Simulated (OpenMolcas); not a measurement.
AlOF2: molecular dynamics (part 1 of 4)

- system: AlOF2, multiplicity 2, SMILES [O][Al]([F])[F]
- method: HF/def-SVP, UHF (OpenMolcas 26.06)

The geometry comes from this level: PBE0-D4/def2-TZVP.

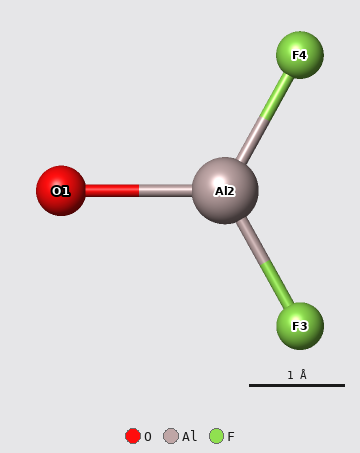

*The starting structure (ball-and-stick view, seen on its broad side; atoms are numbered from 1 in the order of the input). Sticks mark near contacts.*

Bond lengths as drawn: Al–F 1.63 Å and Al–O 1.72 Å.

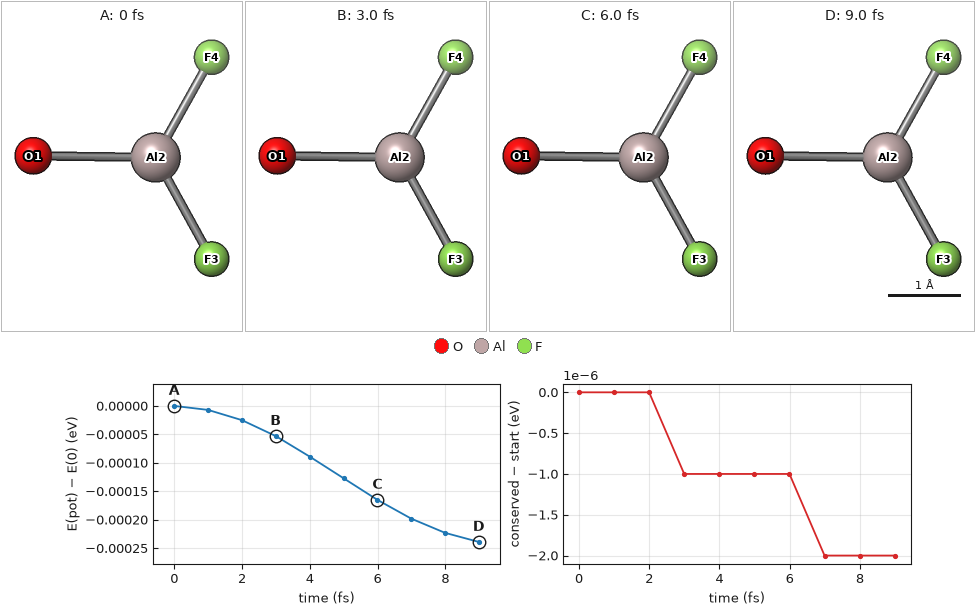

*Frames of the molecular dynamics (ball-and-stick, seen on its broad side) above the curves, on which the letters mark them.*

The trajectory kept here has 10 frames over 8.991 fs. The potential energy ends 0.000 eV below its first value. The conserved quantity stays within 2e-06 eV. After an unweighted best fit of the last frame on the first, the root-mean-square displacement is 0.00 Å.

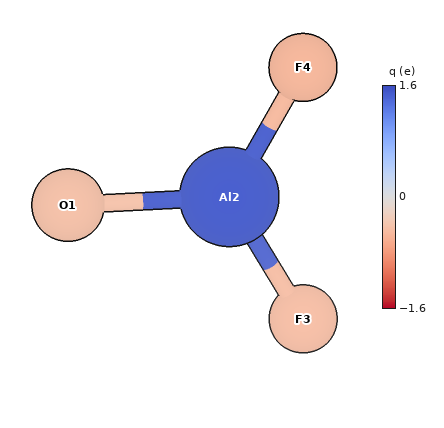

*Mulliken charges, as the colour of each atom (ball-and-stick view, seen at a tilt; atoms are numbered from 1 in the order of the input).*

By element: O −0.43, Al +1.48 and F −0.53 e.

The input and output of the run follow.

Input:
```
>>> EXPORT MOLCAS_PRINT=2

&GATEWAY
 Coord
 4
 bohr
 O      1.29049397    -1.72135153     2.38105492
 Al    -0.00113384     0.00812582    -0.06122713
 F     -2.79150343    -0.75891401    -1.11966273
 F      1.60702310     2.35818923    -1.23833753
 Basis=def-SVP
 Group=NoSym
>>> EXPORT MOLCAS_MAXITER=10
>>> Do While

&SEWARD

&SCF
 UHF
 Spin=2
 PrOrbitals=1 1

&ALASKA

&DYNAMIX
 VelVer
 DT=41.3
 Velo=0
 Ther=1
>>> EndDo
```

Run as:
```bash
export MOLCAS_MEM=1860
pymolcas run.inp > run.log
```

The program's output:
```
--- Start Module: gateway ---

                                              &GATEWAY

                       available to each process: 1.9 GB of memory, 1 thread

++    Symmetry information:
      ---------------------

                    Character Table for C1

                             E
                    a        1  x, y, xy, Rz, z, xz, Ry, yz, Rx, I
--

++    Basis set information:
      ----------------------

      Basis set label: O.DEF-SVP.........

      Electronic valence basis set:
      ------------------
      Associated Effective Charge   8.000000 au
      Associated Actual Charge      8.000000 au
      Nuclear Model: Point charge

      Shell  nPrim  nBasis  Cartesian Spherical Contaminant
         s       7       3        X
         p       4       2        X
         d       1       1                 X

      Basis set label: AL.DEF-SVP.........

      Electronic valence basis set:
      ------------------
      Associated Effective Charge  13.000000 au
      Associated Actual Charge     13.000000 au
      Nuclear Model: Point charge

      Shell  nPrim  nBasis  Cartesian Spherical Contaminant
         s      10       4        X
         p       7       3        X
         d       1       1                 X

      Basis set label: F.DEF-SVP.........

      Electronic valence basis set:
      ------------------
      Associated Effective Charge   9.000000 au
      Associated Actual Charge      9.000000 au
      Nuclear Model: Point charge

      Shell  nPrim  nBasis  Cartesian Spherical Contaminant
         s       7       3        X
         p       4       2        X
         d       1       1                 X
--

++    Molecular structure info:
      -------------------------

                    ************************************************
                    **** Cartesian Coordinates / bohr, angstrom ****
                    ************************************************

     Center  Label                x              y              z                     x              y              z
        1      O1               1.290494      -1.721352       2.381055              0.682900      -0.910900       1.260000
        2      AL2             -0.001134       0.008126      -0.061227             -0.000600       0.004300      -0.032400
        3      F3              -2.791503      -0.758914      -1.119663             -1.477200      -0.401600      -0.592500
        4      F4               1.607023       2.358189      -1.238338              0.850400       1.247900      -0.655300

                    ***************************************
                    *    InterNuclear Distances / bohr    *
                    ***************************************

               1 O1            2 AL2           3 F3            4 F4
    1 O1       0.000000
    2 AL2      3.259469        0.000000
    3 F3       5.462967        3.081363        0.000000
    4 F4       5.462861        3.081324        5.392351        0.000000

                    *******************************************
                    *    InterNuclear Distances / angstrom    *
                    *******************************************

               1 O1            2 AL2           3 F3            4 F4
    1 O1       0.000000
    2 AL2      1.724837        0.000000
    3 F3       2.890878        1.630587        0.000000
    4 F4       2.890821        1.630566        2.853509        0.000000
--

            Nuclear Potential Energy            149.22877936 au

--- Stop Module: gateway /rc=_RC_ALL_IS_WELL_ ---

>>> EXPORT MOLCAS_MAXITER = 10

--- Start Module: seward ---

                                              &SEWARD

                       available to each process: 1.9 GB of memory, 1 thread

               SEWARD will generate:
                  Multipole Moment integrals up to order  2
                  Kinetic Energy integrals
                  Nuclear Attraction integrals (point charge)
                  One-Electron Hamiltonian integrals
                  Velocity integrals
                  Orbital angular momentum around ( -0.0234   0.0379  -0.1033 )
                  Velocity quadrupole around ( -0.0234   0.0379  -0.1033 )
                  Two-Electron Repulsion integrals

                   Integrals are discarded if absolute value <: 1.00E-14
                   Integral cutoff threshold is set to       <: 1.00E-16

            Nuclear Potential Energy            149.22877936 au

      Basis set specifications :
      Symmetry species         a
      Basis functions           60

--- Stop Module: seward /rc=_RC_ALL_IS_WELL_ ---
--- Module seward spent 1 second ---

--- Start Module: scf ---

                                                &SCF

                       available to each process: 1.9 GB of memory, 1 thread

++    Input section:
      --------------

      Header of the integral files:

      Cartesian coordinates in angstrom:
      -----------------------------------------------------
      No.  Label        X            Y            Z
      -----------------------------------------------------
       1   O1         0.68290000  -0.91090000   1.26000000
       2   AL2       -0.00060000   0.00430000  -0.03240000
       3   F3        -1.47720000  -0.40160000  -0.59250000
       4   F4         0.85040000   1.24790000  -0.65530000
      -----------------------------------------------------
      Nuclear repulsion energy =  149.22877936
--

++    Orbital specifications:
      -----------------------

      Symmetry species               1
                                     a
      Frozen orbitals                0
      Occupied orbitals alpha       20
      Occupied orbitals beta        19
      Secondary orbitals alpha      40
      Secondary orbitals beta       41
      Deleted orbitals               0
      Total number of orbitals      60
      Number of basis functions     60
--

      Molecular charge                           0.000

++    Optimization specifications:
      ----------------------------

      SCF Algorithm: Conventional USCF
      D(i)-D(i-1) density differences are used
      Number of density matrices in core                 5
      Maximum number of NDDO SCF iterations            400
      Maximum number of HF SCF iterations              400
      Threshold for SCF energy change             1.00E-09
      Threshold for density matrix                1.00E-04
      Threshold for Fock matrix                   1.50E-04
      Threshold for linear dependence             1.00E-09
      Threshold at which DIIS is turned on        1.50E-01
      Maximum depth in the DIIS procedure                5
      Maximum depth in the BFGS Hessian update          30
      Threshold at which QNR/C2DIIS is turned on  7.50E-02
      Threshold for Norm(delta) (QNR/C2DIIS)      1.00E-03
      All orbitals punched on: UHFORB
--

      Input vectors read from INPORB
      Orbital file label: *Guess orbitals

++ Convergence information
                               UHF SCF        iterations: Energy and convergence statistics

Iter     Tot. SCF        One-elec.       Two-elec.     Energy      Max Dij or  Max Fij      DNorm      TNorm      AccCon     Time
         Energy          Energy          Energy        Change      Delta Norm                                                in Sec.
   1  -515.220102090 -1017.914023003   353.465141551   0.00E+00    1.95E-01*   1.65E-01*    8.22E+00   1.32E+02   None         0.
   2  -515.455490867 -1014.735340015   350.051069785  -2.35E-01*   9.32E-02*   7.07E-02*    1.80E+00   1.32E+02   EDIIS        0.
   3  -515.486909471 -1018.094539715   353.378850882  -3.14E-02*   3.27E-02*   2.94E-02*    5.95E-01   1.33E+02   c2DIIS       0.
   4  -515.502392829 -1016.775740129   352.044567937  -1.55E-02*   2.10E-02*   4.90E-03*    8.02E-02   1.32E+02   QNRc2DIIS    0.
   5  -515.502541388 -1016.809396037   352.078075286  -1.49E-04*   1.78E-02*   1.85E-03*    2.68E-02   1.32E+02   QNRc2DIIS    0.
   6  -515.502592385 -1016.795278310   352.063906562  -5.10E-05*   6.02E-03*   6.71E-04*    2.22E-02   1.32E+02   QNRc2DIIS    0.
   7  -515.502601255 -1016.798849004   352.067468387  -8.87E-06*   4.54E-03*   3.79E-04*    7.78E-03   1.32E+02   QNRc2DIIS    0.
   8  -515.502603510 -1016.794102534   352.062719662  -2.25E-06*   7.20E-04    1.56E-04*    5.87E-03   1.32E+02   QNRc2DIIS    0.
   9  -515.502603670 -1016.797585022   352.066201989  -1.61E-07*   3.52E-04    5.56E-05     1.06E-03   1.32E+02   QNRc2DIIS    0.
  10  -515.502603704 -1016.797039053   352.065655987  -3.36E-08*   1.06E-04    1.01E-05     4.96E-04   1.32E+02   QNRc2DIIS    0.
  11  -515.502603706 -1016.796937766   352.065554697  -2.22E-09*   3.49E-05    3.01E-06     1.64E-04   1.32E+02   QNRc2DIIS    0.
  12  -515.502603706 -1016.796915549   352.065532480  -2.44E-10    1.66E-05    1.63E-06     5.54E-05   1.32E+02   QNRc2DIIS    0.

       Convergence after  12 Iterations
--

 *****************************************************************************************************************************
 *                                             SCF/KS-DFT Program, Final results                                             *
 *                                                       Final Results                                                       *
 *****************************************************************************************************************************

::    Total SCF energy                               -515.5026037064
      One-electron energy                           -1016.7969155490
      Two-electron energy                             352.0655324801
      Nuclear repulsion energy                        149.2287793625
      Kinetic energy (interpolated)                   515.0977690549
      Virial theorem                                    1.0007859375
      Total spin, S(S+1)                                0.7554379106
      Total spin, S                                     0.5027152690
      Max non-diagonal density matrix element           0.0000100932
      Max non-diagonal Fock matrix element              0.0000014955

      All orbitals with orbital energies smaller than  E(LUMO)+0.5 are printed

++    Molecular orbitals:
      -------------------

      Title: UHF orbitals (alpha)

      Molecular orbitals for symmetry species 1: a

          Orbital            1         2         3         4         5         6         7         8         9        10
          Energy          -58.5349  -26.2775  -26.2775  -20.6216   -4.9669   -3.2876   -3.2871   -3.2854   -1.5487   -1.5402
          Occ. No.          1.0000    1.0000    1.0000    1.0000    1.0000    1.0000    1.0000    1.0000    1.0000    1.0000

          Orbital           11        12        13        14        15        16        17        18        19        20
          Energy           -1.3313   -0.7203   -0.6909   -0.6682   -0.6621   -0.6594   -0.6488   -0.6331   -0.6021   -0.5647
          Occ. No.          1.0000    1.0000    1.0000    1.0000    1.0000    1.0000    1.0000    1.0000    1.0000    1.0000

          Orbital           21        22        23        24        25        26
          Energy            0.0602    0.1004    0.2015    0.2029    0.3159    0.4342
          Occ. No.          0.0000    0.0000    0.0000    0.0000    0.0000    0.0000

--

      All orbitals with orbital energies smaller than  E(LUMO)+0.5 are printed

++    Molecular orbitals:
      -------------------

      Title: UHF orbitals (beta)

      Molecular orbitals for symmetry species 1: a

          Orbital            1         2         3         4         5         6         7         8         9        10
          Energy          -58.5353  -26.2774  -26.2774  -20.5823   -4.9676   -3.2882   -3.2871   -3.2864   -1.5482   -1.5399
          Occ. No.          1.0000    1.0000    1.0000    1.0000    1.0000    1.0000    1.0000    1.0000    1.0000    1.0000

          Orbital           11        12        13        14        15        16        17        18        19        20
          Energy           -1.1696   -0.7188   -0.6853   -0.6653   -0.6620   -0.6489   -0.6421   -0.5595   -0.5161    0.0569
          Occ. No.          1.0000    1.0000    1.0000    1.0000    1.0000    1.0000    1.0000    1.0000    1.0000    0.0000

          Orbital           21        22        23        24        25        26
          Energy            0.0635    0.1023    0.2060    0.2568    0.3187    0.4323
          Occ. No.          0.0000    0.0000    0.0000    0.0000    0.0000    0.0000

--

++    Molecular charges:
      ------------------

      Mulliken charges per centre and basis function type
      ---------------------------------------------------

                            O1                      AL2                     F3                      F4
                     alpha        beta       alpha        beta       alpha        beta       alpha        beta
      1s           0.9959      0.9960      0.9997      0.9997      0.9958      0.9958      0.9958      0.9958
      2s           0.5739      0.5397      0.9956      0.9958      0.5534      0.5533      0.5534      0.5533
      2px          0.5755      0.1695      0.9910      0.9910      0.5433      0.5434      0.5590      0.5587
      2pz          0.5343      0.5036      0.9902      0.9904      0.5627      0.5616      0.5619      0.5608
      2py          0.5572      0.3378      0.9904      0.9905      0.5641      0.5635      0.5492      0.5489
      3s           0.0000      0.0000      0.2014      0.2201      0.0000      0.0000      0.0000      0.0000
      3px          0.0000      0.0000      0.1121      0.1142      0.0000      0.0000      0.0000      0.0000
      3pz          0.0000      0.0000      0.1013      0.1150      0.0000      0.0000      0.0000      0.0000
      3py          0.0000      0.0000      0.1007      0.1075      0.0000      0.0000      0.0000      0.0000
      *s           0.3979      0.4040     -0.0229     -0.0245      0.4185      0.4186      0.4185      0.4186
      *px          0.3698      0.1256      0.0213      0.0185      0.3528      0.3530      0.3764      0.3764
      *pz          0.3562      0.3669      0.0293      0.0337      0.3843      0.3845      0.3831      0.3833
      *py          0.3683      0.2516      0.0267      0.0279      0.3863      0.3863      0.3639      0.3641
      *d2+         0.0003      0.0001      0.0454      0.0387      0.0006      0.0006      0.0005      0.0005
      *d1+         0.0006      0.0003      0.0419      0.0363      0.0006      0.0006      0.0003      0.0003
      *d0          0.0007      0.0009      0.0391      0.0443      0.0003      0.0003      0.0003      0.0003
      *d1-         0.0007      0.0006      0.0326      0.0303      0.0001      0.0001      0.0004      0.0004
      *d2-         0.0005      0.0007      0.0461      0.0496      0.0005      0.0005      0.0006      0.0006
      Total        4.7318      3.6973      5.7420      5.7789      4.7631      4.7619      4.7631      4.7619
      Total              8.4292                 11.5209                  9.5250                  9.5250

      Charge           -0.4292                  1.4791                 -0.5250                 -0.5250

      Total electronic charge=   39.000000

      Total            charge=   -0.000000
--

++    Molecular orbitals:
      -------------------

      Title: Natural orbitals

      Molecular orbitals for symmetry species 1: a

          Orbital            1         2         3         4         5         6         7         8         9        10
          Energy          -58.5351  -26.2774  -26.2774   -5.0037   -3.2590   -3.2827   -6.3466   -2.0747   -1.2766   -0.6489
          Occ. No.          2.0000    2.0000    2.0000    2.0000    2.0000    2.0000    2.0000    2.0000    2.0000    2.0000

          Orbital           11        12        13        14        15        16        17        18        19        20
          Energy           -0.9325  -15.4684   -0.6903   -0.8215   -2.0537   -0.6640   -0.6062   -0.5407   -1.2438   -0.2590
          Occ. No.          2.0000    2.0000    2.0000    2.0000    2.0000    2.0000    1.9995    1.9992    1.9986    1.0000

          Orbital           21        22        23        24        25        26        27        28        29        30
          Energy            1.5765    0.4228    1.0996    0.5491    1.2511    0.8887    1.6222    0.5415    1.5648    2.2501
          Occ. No.          0.0014    0.0008    0.0005    0.0000    0.0000    0.0000    0.0000    0.0000    0.0000    0.0000

          Orbital           31        32        33        34        35        36        37        38        39        40
          Energy            1.1350    2.1778    2.9758    2.5929    0.6532    1.0060    2.2261    1.9741    0.2941    0.9619
          Occ. No.          0.0000    0.0000    0.0000    0.0000    0.0000    0.0000    0.0000    0.0000    0.0000    0.0000
```

Time and hardware: the OpenMolcas run behind this (4 atoms in its input) needed 24 s (wall time) on one thread of Arm Neoverse V1. The host was shared, so the time is rough.
